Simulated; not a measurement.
**Single-point calculation, with input and output: CH3O**

System: CH3O, multiplicity 2.
Method: PBE0/def2-SVP, UKS, dispersion D4.

The geometry was optimised with wB97X-V/def2-SVP.

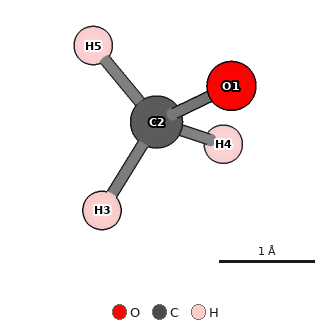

*The structure (ball-and-stick view, seen at a tilt; atoms are numbered from 1 in the order of the input).*

Bond lengths as drawn: C–H 1.11 to 1.12 Å and C–O 1.36 Å.

## Input
```yaml
crystal:
  periodic: [false, false, false]
  atoms:
    - {symbol: O, position_ang: [1.187914, -0.256405, -0.426523]}
    - {symbol: C, position_ang: [2.164822, 0.119793, -1.292982]}
    - {symbol: H, position_ang: [1.881944, 0.013220, -2.361294]}
    - {symbol: H, position_ang: [3.003809, -0.595856, -1.121779]}
    - {symbol: H, position_ang: [2.576651, 1.131198, -1.092672]}
basis:
  gaussian:
    orbitals: def2-SVP
magnetization:
  spin_polarized: true
  initial_magnetization: 1
hamiltonian:
  xc: pbe0
  dispersion: d4
```

Launched with:
```bash
dft run job.yaml --threads 8 --pin off --max-ram 17400MiB --events-out events.jsonl --progress --plain --runs-dir runs
```

## Output
```
Functional definition: PBE0
  name "PBE0"
  parameter a = 0.25
  parameter kappa = 0.804
  parameter beta = 0.06672455060314922
  exchange = (1 - a)*pbe_x(kappa = kappa, mu = beta*pi^2/3) + a*exact_x
  correlation = pbe_c(beta = beta)
433 factors; integrals over basis functions are off by at most 9.7e-4 eV
mean field evaluation 1: about -3122.6907 eV, gradient 2.0e1 eV
mean field evaluation 2: about -3122.8930 eV, gradient 2.0e1 eV
mean field evaluation 4: about -3124.5964 eV, gradient 1.5e0 eV
mean field evaluation 8: about -3124.7245 eV, gradient 2.1e-2 eV
mean field evaluation 16: about -3124.7245 eV, gradient 8.7e-4 eV
mean field evaluation 32: about -3124.7245 eV, gradient 1.7e-5 eV
mean field -3124.72450719 eV, -114.8315076249 hartree, gradient 6.1e-6 eV, S^2 0.753340; 2 other end points of the search recorded, 0 dependent functions left out
reference -3124.72452225 eV, -114.8315081784 hartree; 9, 8 occupied and 34, 35 virtual orbitals, 433 factors
Total energy: -3124.75036488 eV, -114.8324578773 hartree
```

## Key numbers

```csv
quantity,value
outcome,converged
total energy,−114.832458 hartree
SCF energy,−114.831508 hartree
dispersion energy,−0.000950 hartree
basis functions,43
⟨S²⟩,0.753
SCF solution under orbital rotations,stable
hardware,"8 threads of Arm Neoverse V2, 24 GiB of memory available, shared host"
peak memory,0.094 GiB
```

Cost: the run behind this (5 atoms in its input) took 0.38 s on 8 threads of Arm Neoverse V2. The machine was shared, and the program was a development build.
